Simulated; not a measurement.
## Run report: WH₂Cl₃OF, molecular dynamics (part 1 of 2)

System: WH₂Cl₃OF.
Method: RKS PBE0-D4/def2-SVP.

One setting was made poor on purpose. It belongs to a series of runs on one base structure; here: dynamics from the start. Figures and captions count atoms from 1; the log counts them from 0 in places.

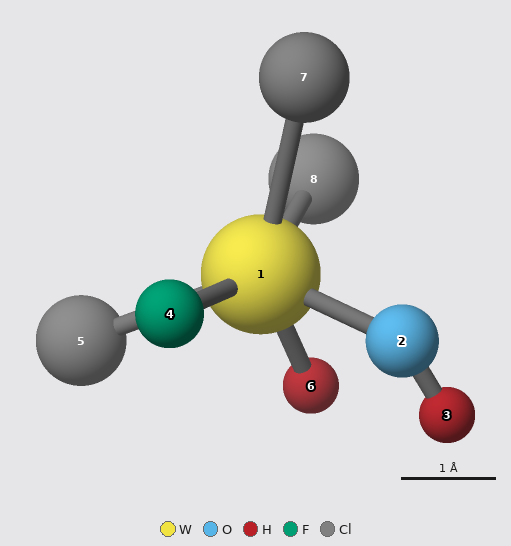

Figure 1. The input geometry (ball-and-stick view, seen at a tilt; atoms are numbered from 1 in the order of the input). Sticks mark near contacts. Bond lengths as drawn: Cl–W 2.29 to 2.33 Å, F–W 1.87 Å, H–O 0.97 Å, H–W 1.68 Å and O–W 1.86 Å.

## Results in brief

- outcome: finished
- mean temperature over the second half: 4 K
- trajectory: 40 steps, 120 fs
- ensemble: nvt_nose_hoover
- temperature in the input: 500.0 K
- time step: 3.0 fs
- potential energy (last step): −44152.0341 eV
- mean-field energy (last step): −44151.7736 eV
- largest force (length of the vector) (last step): 4.084 eV/Å
- hardware: 2 threads of Arm Neoverse V1, 24 GiB of memory available, shared host
- wall time: 5.9 min (CPU time 12 min)
- peak memory: 0.35 GiB

A deliberately poor setting: time step. So short a trajectory is not equilibrated. The temperature stays far from the 500 K of the thermostat over the second half: the run isn't equilibrated. The integration failed: the conserved energy drifts or the temperature runs away, so the later frames and the averages aren't results; the time step is too long for this system.

## The input
```yaml
crystal:
  periodic: [false, false, false]
  atoms:
    - { symbol: W, position_ang: [0.169058, -0.013115, 0.038424] }
    - { symbol: O, position_ang: [-0.526055, -0.714668, 1.611647] }
    - { symbol: H, position_ang: [-1.245186, -0.343415, 2.137737] }
    - { symbol: F, position_ang: [1.77081, 0.321221, 0.936628] }
    - { symbol: Cl, position_ang: [0.639488, 2.023541, -0.900069] }
    - { symbol: H, position_ang: [-1.210485, 0.88711, 0.34578] }
    - { symbol: Cl, position_ang: [0.943508, -2.093419, -0.61999] }
    - { symbol: Cl, position_ang: [-1.320638, -0.348656, -1.723058] }
basis:
  gaussian: { orbitals: def2-SVP }
hamiltonian:
  xc: pbe0
  dispersion: d4
md:
  timestep: 3.0
  n_steps: 40
  ensemble: nvt_nose_hoover
  temperature: 500.0
  initial_velocities: maxwell_boltzmann
  seed: 117978
  nose_hoover: { tau: 300.0, chain_length: 1 }
```

Launched with:
```bash
dft run input.yaml --threads 2 --pin off --max-ram 3072MiB --backend cpu --events-out ev --progress --plain --runs-dir out
```

## Log
```
Engine: dft, aarch64-unknown-linux-gnu
Functional definition: PBE0
  parameter a = 0.25
  parameter kappa = 0.804
  parameter beta = 0.06672455060314922
  exchange = (1 - a)*pbe_x(kappa = kappa, mu = beta*pi^2/3) + a*exact_x
  correlation = pbe_c(beta = beta)
1260 factors; integrals over basis functions are off by at most 1.9e-4 eV
mean field evaluation 1: about -44153.1627 eV, gradient 6.6e1 eV
mean field evaluation 2: about -44024.9673 eV, gradient 2.5e2 eV
mean field evaluation 4: about -44160.7971 eV, gradient 2.3e1 eV
mean field evaluation 8: about -44161.7692 eV, gradient 7.2e-1 eV
mean field evaluation 16: about -44161.8695 eV, gradient 1.1e-3 eV
mean field -44161.86953319 eV, -1622.9187713545 hartree, gradient 6.0e-5 eV, S^2 0.000000; 0 other end points of the search recorded, 0 dependent functions left out
the calculation of the forces begins
reference -44161.86958492 eV, -1622.9187732554 hartree; 42, 42 occupied and 82, 82 virtual orbitals, 1260 factors
md step     0: t =     0.00 fs  T =   500.0 K  F+E_penalty+E_count = -44162.14016115 eV  E_kin = 0.387780 eV  conserved = -44161.75238116 eV  (34 SCF iters)
these checks for a lower state are left out or cut short: starts, cluster_reference, orbital_swaps, neighbouring_geometries, increment
1260 factors; integrals over basis functions are off by at most 2.0e-4 eV
mean field -44161.58612937 eV, -1622.9083564562 hartree, gradient 2.5e-5 eV, S^2 0.000000; 0 other end points of the search recorded, 0 dependent functions left out
[... from here on the field's lines of each further geometry are left out, up to the last ...]
md step     1: t =     3.00 fs  T =   406.9 K  F+E_penalty+E_count = -44161.85562890 eV  E_kin = 0.315577 eV  conserved = -44161.54005339 eV  (37 SCF iters, 49 dispersion substeps)
md step     2: t =     6.00 fs  T =   971.9 K  F+E_penalty+E_count = -44161.34682879 eV  E_kin = 0.753731 eV  conserved = -44160.59309992 eV  (44 SCF iters, 49 dispersion substeps)
md step     3: t =     9.00 fs  T =  3047.2 K  F+E_penalty+E_count = -44158.38877059 eV  E_kin = 2.363259 eV  conserved = -44156.02499419 eV  (45 SCF iters, 63 dispersion substeps)
md step     4: t =    12.00 fs  T =   751.5 K  F+E_penalty+E_count = -44156.79486147 eV  E_kin = 0.582823 eV  conserved = -44156.21009112 eV  (50 SCF iters, 93 dispersion substeps)
md step     5: t =    15.00 fs  T =   235.8 K  F+E_penalty+E_count = -44156.43428413 eV  E_kin = 0.182893 eV  conserved = -44156.24896643 eV  (51 SCF iters, 93 dispersion substeps)
md step     6: t =    18.00 fs  T =   455.8 K  F+E_penalty+E_count = -44156.59626187 eV  E_kin = 0.353506 eV  conserved = -44156.24001724 eV  (42 SCF iters, 93 dispersion substeps)
md step     7: t =    21.00 fs  T =  1654.4 K  F+E_penalty+E_count = -44157.44408019 eV  E_kin = 1.283074 eV  conserved = -44156.15725341 eV  (48 SCF iters, 93 dispersion substeps)
md step     8: t =    24.00 fs  T =  5691.9 K  F+E_penalty+E_count = -44160.43038383 eV  E_kin = 4.414433 eV  conserved = -44156.00653884 eV  (45 SCF iters, 93 dispersion substeps)
md step     9: t =    27.00 fs  T = 8025054.9 K  F+E_penalty+E_count = -44027.65098239 eV  E_kin = 6223.911510 eV  conserved = -30757.30796592 eV  (78 SCF iters, 143 dispersion substeps)
md step    10: t =    30.00 fs  T = 2278452.0 K  F+E_penalty+E_count = -44150.60419026 eV  E_kin = 1767.076238 eV  conserved = -9065.55398303 eV  (108 SCF iters, 195 dispersion substeps)
md step    11: t =    33.00 fs  T =  5677.2 K  F+E_penalty+E_count = -44150.15365211 eV  E_kin = 4.403025 eV  conserved = -9065.53240201 eV  (66 SCF iters, 195 dispersion substeps)
md step    12: t =    36.00 fs  T =    18.3 K  F+E_penalty+E_count = -44150.22464239 eV  E_kin = 0.014170 eV  conserved = -9065.53413961 eV  (57 SCF iters, 195 dispersion substeps)
md step    13: t =    39.00 fs  T =     6.1 K  F+E_penalty+E_count = -44150.32103871 eV  E_kin = 0.004723 eV  conserved = -9065.53566024 eV  (185 SCF iters, 195 dispersion substeps)
md step    14: t =    42.00 fs  T =     5.8 K  F+E_penalty+E_count = -44150.41254456 eV  E_kin = 0.004467 eV  conserved = -9065.53701030 eV  (57 SCF iters, 195 dispersion substeps)
md step    15: t =    45.00 fs  T =     5.4 K  F+E_penalty+E_count = -44150.49832180 eV  E_kin = 0.004191 eV  conserved = -9065.53819983 eV  (57 SCF iters, 195 dispersion substeps)
md step    16: t =    48.00 fs  T =     5.1 K  F+E_penalty+E_count = -44150.57895483 eV  E_kin = 0.003943 eV  conserved = -9065.53926803 eV  (59 SCF iters, 195 dispersion substeps)
md step    17: t =    51.00 fs  T =     4.8 K  F+E_penalty+E_count = -44150.65499469 eV  E_kin = 0.003721 eV  conserved = -9065.54021845 eV  (63 SCF iters, 195 dispersion substeps)
md step    18: t =    54.00 fs  T =     4.5 K  F+E_penalty+E_count = -44150.72694543 eV  E_kin = 0.003524 eV  conserved = -9065.54106339 eV  (65 SCF iters, 195 dispersion substeps)
md step    19: t =    57.00 fs  T =     4.3 K  F+E_penalty+E_count = -44150.79525981 eV  E_kin = 0.003349 eV  conserved = -9065.54181280 eV  (65 SCF iters, 195 dispersion substeps)
md step    20: t =    60.00 fs  T =     4.1 K  F+E_penalty+E_count = -44150.86034860 eV  E_kin = 0.003194 eV  conserved = -9065.54247550 eV  (84 SCF iters, 195 dispersion substeps)
md step    21: t =    63.00 fs  T =     3.9 K  F+E_penalty+E_count = -44150.92258625 eV  E_kin = 0.003057 eV  conserved = -9065.54305913 eV  (79 SCF iters, 195 dispersion substeps)
md step    22: t =    66.00 fs  T =     3.8 K  F+E_penalty+E_count = -44150.98231595 eV  E_kin = 0.002936 eV  conserved = -9065.54357024 eV  (86 SCF iters, 195 dispersion substeps)
md step    23: t =    69.00 fs  T =     3.7 K  F+E_penalty+E_count = -44151.03985394 eV  E_kin = 0.002831 eV  conserved = -9065.54401375 eV  (86 SCF iters, 195 dispersion substeps)
md step    24: t =    72.00 fs  T =     3.5 K  F+E_penalty+E_count = -44151.09549590 eV  E_kin = 0.002740 eV  conserved = -9065.54439275 eV  (91 SCF iters, 195 dispersion substeps)
md step    25: t =    75.00 fs  T =     3.4 K  F+E_penalty+E_count = -44151.14952594 eV  E_kin = 0.002664 eV  conserved = -9065.54470677 eV  (89 SCF iters, 195 dispersion substeps)
md step    26: t =    78.00 fs  T =     3.4 K  F+E_penalty+E_count = -44151.20223324 eV  E_kin = 0.002602 eV  conserved = -9065.54494827 eV  (90 SCF iters, 195 dispersion substeps)
md step    27: t =    81.00 fs  T =     3.3 K  F+E_penalty+E_count = -44151.25394356 eV  E_kin = 0.002557 eV  conserved = -9065.54510042 eV  (94 SCF iters, 195 dispersion substeps)
md step    28: t =    84.00 fs  T =     3.3 K  F+E_penalty+E_count = -44151.30505729 eV  E_kin = 0.002533 eV  conserved = -9065.54514431 eV  (95 SCF iters, 195 dispersion substeps)
md step    29: t =    87.00 fs  T =     3.3 K  F+E_penalty+E_count = -44151.35605265 eV  E_kin = 0.002533 eV  conserved = -9065.54507372 eV  (96 SCF iters, 195 dispersion substeps)
md step    30: t =    90.00 fs  T =     3.3 K  F+E_penalty+E_count = -44151.40743431 eV  E_kin = 0.002558 eV  conserved = -9065.54489362 eV  (94 SCF iters, 195 dispersion substeps)
md step    31: t =    93.00 fs  T =     3.4 K  F+E_penalty+E_count = -44151.45968818 eV  E_kin = 0.002607 eV  conserved = -9065.54460936 eV  (95 SCF iters, 195 dispersion substeps)
md step    32: t =    96.00 fs  T =     3.5 K  F+E_penalty+E_count = -44151.51327949 eV  E_kin = 0.002679 eV  conserved = -9065.54422138 eV  (97 SCF iters, 195 dispersion substeps)
md step    33: t =    99.00 fs  T =     3.6 K  F+E_penalty+E_count = -44151.56867445 eV  E_kin = 0.002774 eV  conserved = -9065.54372359 eV  (92 SCF iters, 165 dispersion substeps)
md step    34: t =   102.00 fs  T =     3.7 K  F+E_penalty+E_count = -44151.62637020 eV  E_kin = 0.002894 eV  conserved = -9065.54310161 eV  (96 SCF iters, 165 dispersion substeps)
md step    35: t =   105.00 fs  T =     3.9 K  F+E_penalty+E_count = -44151.68693564 eV  E_kin = 0.003045 eV  conserved = -9065.54232493 eV  (84 SCF iters, 165 dispersion substeps)
md step    36: t =   108.00 fs  T =     4.2 K  F+E_penalty+E_count = -44151.75109774 eV  E_kin = 0.003235 eV  conserved = -9065.54130925 eV  (94 SCF iters, 165 dispersion substeps)
md step    37: t =   111.00 fs  T =     6.3 K  F+E_penalty+E_count = -44151.82153624 eV  E_kin = 0.004885 eV  conserved = -9065.54002703 eV  (264 SCF iters, 165 dispersion substeps)
md step    38: t =   114.00 fs  T =     4.7 K  F+E_penalty+E_count = -44151.89540431 eV  E_kin = 0.003639 eV  conserved = -9065.54066274 eV  (99 SCF iters, 165 dispersion substeps)
md step    39: t =   117.00 fs  T =     4.5 K  F+E_penalty+E_count = -44151.96628237 eV  E_kin = 0.003485 eV  conserved = -9065.54137338 eV  (90 SCF iters, 165 dispersion substeps)
the calculation of the forces begins
reference -44151.77364424 eV, -1622.5477542787 hartree; 42, 42 occupied and 82, 82 virtual orbitals, 1258 factors
1258 factors; integrals over basis functions are off by at most 6.1e-4 eV
mean field evaluation 608: about -44132.7722 eV, gradient 7.2e1 eV
mean field evaluation 640: about -44146.9339 eV, gradient 3.4e1 eV
mean field evaluation 672: about -44151.7736 eV, gradient 9.7e-5 eV
mean field -44151.77357884 eV, -1622.5477518755 hartree, gradient 2.4e-6 eV, S^2 0.000000; 6 other end points of the search recorded, 0 dependent functions left out
the calculation of the forces begins
reference -44151.77364424 eV, -1622.5477542787 hartree; 42, 42 occupied and 82, 82 virtual orbitals, 1258 factors
md step    40: t =   120.00 fs  T =     4.3 K  F+E_penalty+E_count = -44152.03408072 eV  E_kin = 0.003328 eV  conserved = -9065.54215914 eV  (288 SCF iters, 165 dispersion substeps)
```

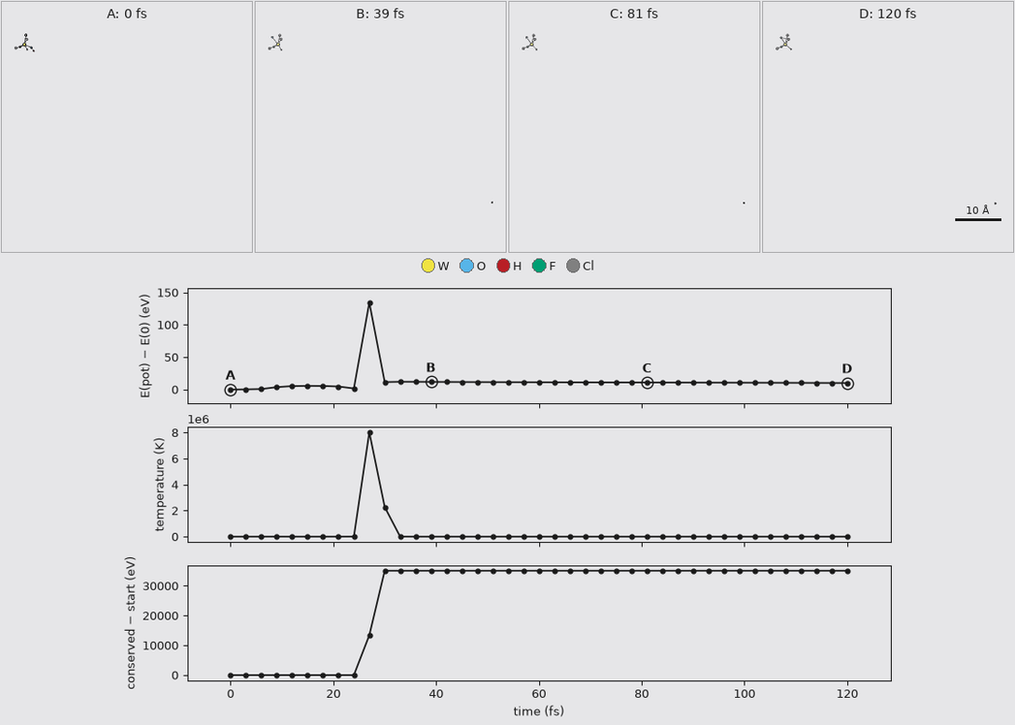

Figure 2. Frames of the molecular dynamics (ball-and-stick, seen at a tilt) above the curves, on which the letters mark them. The trajectory kept here has 41 frames over 120 fs. The temperature starts at 500 K, ranges from 3 to 8025055 K and averages 4 K over the second half. The potential energy ends 10.106 eV above its first value. The conserved quantity stays within 35000 eV. After an unweighted best fit of the last frame on the first, the root-mean-square displacement is 21.57 Å, and H3 has moved furthest (56.95 Å).

```
Total energy: -44152.03414612 eV, -1622.5573275462 hartree
Atom 0 at     0.203848     0.005019    -0.020230 Å, force     3.002842     1.020592    -2.572361 eV/Å
Atom 1 at     0.385455    -0.049422    -2.166853 Å, force    -3.280777    -1.051731     1.714070 eV/Å
Atom 2 at   -18.899444   -13.552622    62.989498 Å, force     0.000115     0.000081    -0.000394 eV/Å
Atom 3 at     1.733755     0.281914     0.993834 Å, force    -0.146432    -0.195264     1.013518 eV/Å
Atom 4 at     0.661639     2.104647    -0.788693 Å, force    -0.329003     0.526692     0.802824 eV/Å
Atom 5 at    -1.232570     0.300284     0.846984 Å, force     0.015292    -0.333960     0.081080 eV/Å
Atom 6 at     0.929788    -2.119064    -0.458790 Å, force    -0.305519    -0.207696     0.730100 eV/Å
Atom 7 at    -1.398384    -0.385044    -1.761373 Å, force     1.043483     0.241285    -1.768837 eV/Å
Dipole moment:     0.983219     0.987465    -5.024308 e Å
```

## Trajectory as extended XYZ (Å, eV, eV/Å), 41 frames, from step=0 to step=40
```
8
Properties=species:S:1:pos:R:3:forces:R:3 step=0 time_fs=0.0 energy=-44162.14016 temperature=500.0
W     0.1691   -0.0131    0.0384    0.0017   0.0050  -0.0087
O    -0.5261   -0.7147    1.6116   -0.0079   0.0112   0.0028
H    -1.2452   -0.3434    2.1377    0.0025  -0.0096   0.0026
F     1.7708    0.3212    0.9366    0.0040   0.0017   0.0034
Cl    0.6395    2.0235   -0.9001    0.0015  -0.0034   0.0018
H    -1.2105    0.8871    0.3458   -0.0003   0.0001   0.0012
Cl    0.9435   -2.0934   -0.6200   -0.0005  -0.0017  -0.0028
Cl   -1.3206   -0.3487   -1.7231   -0.0011  -0.0033  -0.0003
8
Properties=species:S:1:pos:R:3:forces:R:3 step=1 time_fs=3.0 energy=-44161.85563 temperature=406.9
W     0.1712   -0.0110    0.0349   -0.6412  -0.1795   0.0918
O    -0.5239   -0.7451    1.6121   -2.9131   2.1603   1.7030
H    -1.3251   -0.2578    2.1431    2.9865  -1.8882  -1.9327
F     1.7728    0.3194    0.9341    0.0228   0.0131   0.0664
Cl    0.6465    2.0314   -0.8916   -0.0767  -0.0331   0.0043
H    -1.2718    0.8510    0.2928    0.4623  -0.1109   0.1239
Cl    0.9443   -2.0937   -0.6047   -0.0184   0.0861  -0.0492
Cl   -1.3376   -0.3540   -1.7262    0.1778  -0.0478  -0.0075
8
Properties=species:S:1:pos:R:3:forces:R:3 step=2 time_fs=6.0 energy=-44161.34683 temperature=971.9
W     0.1731   -0.0090    0.0315   -0.5198  -0.6934   0.0000
O    -0.5375   -0.7638    1.6218    8.9817  -5.2245  -5.9988
H    -1.1477   -0.3350    1.9820   -8.9034   5.9047   5.4530
F     1.7748    0.3176    0.9319   -0.0732  -0.0033   0.1119
Cl    0.6534    2.0392   -0.8831   -0.1876  -0.1320   0.0213
H    -1.2934    0.8054    0.2505    0.3847   0.0064   0.4015
Cl    0.9450   -2.0938   -0.5895   -0.0541   0.1707  -0.0682
Cl   -1.3542   -0.3594   -1.7293    0.3717  -0.0286   0.0794
8
Properties=species:S:1:pos:R:3:forces:R:3 step=3 time_fs=9.0 energy=-44158.38877 temperature=3047.2
W     0.1747   -0.0072    0.0280   -0.7010  -0.9430   0.3454
O    -0.5023   -0.8108    1.5990   -3.3287   3.2917   1.2403
H    -1.7375    0.0967    2.2907    3.6181  -2.6929  -1.8957
F     1.7765    0.3159    0.9301    0.1080   0.0640   0.1758
Cl    0.6598    2.0467   -0.8746   -0.1887   0.0340  -0.0222
H    -1.2817    0.7604    0.2427    0.0977   0.3026   0.2389
Cl    0.9455   -2.0934   -0.5745   -0.0305  -0.0007  -0.1379
Cl   -1.3698   -0.3649   -1.7323    0.4251  -0.0558   0.0555
8
Properties=species:S:1:pos:R:3:forces:R:3 step=4 time_fs=12.0 energy=-44156.79486 temperature=751.5
W     0.1760   -0.0060    0.0247   -0.4404  -1.3795   0.7341
O    -0.4853   -0.8400    1.5828   -1.8340   2.6814  -0.1825
H    -2.0158    0.2965    2.4362    2.1294  -1.6960  -0.9319
F     1.7787    0.3144    0.9292    0.0953   0.0842   0.1640
Cl    0.6657    2.0542   -0.8662   -0.2347   0.1067  -0.0462
H    -1.2617    0.7414    0.2556   -0.2355   0.4148   0.2161
Cl    0.9460   -2.0931   -0.5599    0.0363  -0.2456  -0.1604
Cl   -1.3844   -0.3705   -1.7351    0.4835   0.0340   0.2068
8
Properties=species:S:1:pos:R:3:forces:R:3 step=5 time_fs=15.0 energy=-44156.43428 temperature=235.8
W     0.1770   -0.0054    0.0218   -0.5995  -1.3697   1.0212
O    -0.4781   -0.8546    1.5657   -1.3924   2.5794  -0.6172
H    -2.1105    0.3502    2.5013    1.6572  -1.3783  -0.6532
F     1.7814    0.3133    0.9291    0.0146   0.0629   0.0946
Cl    0.6711    2.0621   -0.8578   -0.2692   0.0950  -0.0598
H    -1.2620    0.7581    0.2870   -0.0664   0.2592   0.0774
Cl    0.9466   -2.0934   -0.5456    0.0973  -0.3711  -0.2301
Cl   -1.3978   -0.3760   -1.7374    0.5583   0.1226   0.3672
8
Properties=species:S:1:pos:R:3:forces:R:3 step=6 time_fs=18.0 energy=-44156.59626 temperature=455.8
W     0.1778   -0.0054    0.0194   -0.9878  -0.7737   0.8629
O    -0.4786   -0.8553    1.5453   -1.5983   2.4235  -0.1246
H    -2.0624    0.2851    2.5101    1.7799  -1.4428  -0.7760
F     1.7841    0.3125    0.9293   -0.0770   0.0203   0.0270
Cl    0.6758    2.0701   -0.8496   -0.2821   0.0329  -0.0710
H    -1.2680    0.7972    0.3251    0.3722   0.0044  -0.1308
Cl    0.9474   -2.0945   -0.5319    0.1121  -0.4371  -0.2781
Cl   -1.4098   -0.3813   -1.7388    0.6810   0.1724   0.4905
8
Properties=species:S:1:pos:R:3:forces:R:3 step=7 time_fs=21.0 energy=-44157.44408 temperature=1654.4
W     0.1781   -0.0058    0.0173   -0.7968  -0.0377   0.1143
O    -0.4877   -0.8427    1.5241   -2.6191   2.2757   1.4685
H    -1.8610    0.0957    2.4522    2.6326  -1.8869  -1.5466
F     1.7865    0.3117    0.9297   -0.1722  -0.0200  -0.0129
Cl    0.6798    2.0782   -0.8416   -0.2860  -0.0860  -0.0838
H    -1.2419    0.8366    0.3519    0.3422  -0.0153  -0.1876
Cl    0.9485   -2.0968   -0.5190    0.0780  -0.4327  -0.3380
Cl   -1.4202   -0.3861   -1.7390    0.8213   0.2029   0.5862
8
Properties=species:S:1:pos:R:3:forces:R:3 step=8 time_fs=24.0 energy=-44160.43038 temperature=5691.9
W     0.1781   -0.0062    0.0153    0.1285   0.2711  -0.7735
O    -0.5110   -0.8179    1.5110   -4.5885   2.5902   4.2101
H    -1.4331   -0.2559    2.2610    4.3035  -2.5885  -3.4655
F     1.7880    0.3109    0.9300   -0.3223  -0.0547  -0.0522
Cl    0.6831    2.0861   -0.8338   -0.3095  -0.3169  -0.0927
H    -1.1864    0.8747    0.3626   -0.2050   0.1691  -0.0050
Cl    0.9498   -2.1001   -0.5068    0.0665  -0.3347  -0.5181
Cl   -1.4285   -0.3904   -1.7377    0.9267   0.2644   0.6969
8
Properties=species:S:1:pos:R:3:forces:R:3 step=9 time_fs=27.0 energy=-44027.65098 temperature=8025054.9
W     0.1781   -0.0065    0.0130   -0.6558   0.2068   0.7406
O    -0.5592   -0.7790    1.5207  309.5821 209.5960 -1024.1729
H    -0.6348   -0.8303    1.7714  -308.9188 -209.0186 1023.4991
F     1.7881    0.3099    0.9301   -0.5561  -0.1635  -0.1241
Cl    0.6856    2.0932   -0.8263   -0.2404  -0.7241  -0.1038
H    -1.1486    0.9273    0.3728   -0.3394   0.0336  -0.1168
Cl    0.9512   -2.1042   -0.4959   -0.0013  -0.2743  -0.6030
Cl   -1.4346   -0.3941   -1.7348    1.1296   0.3441   0.8808
```
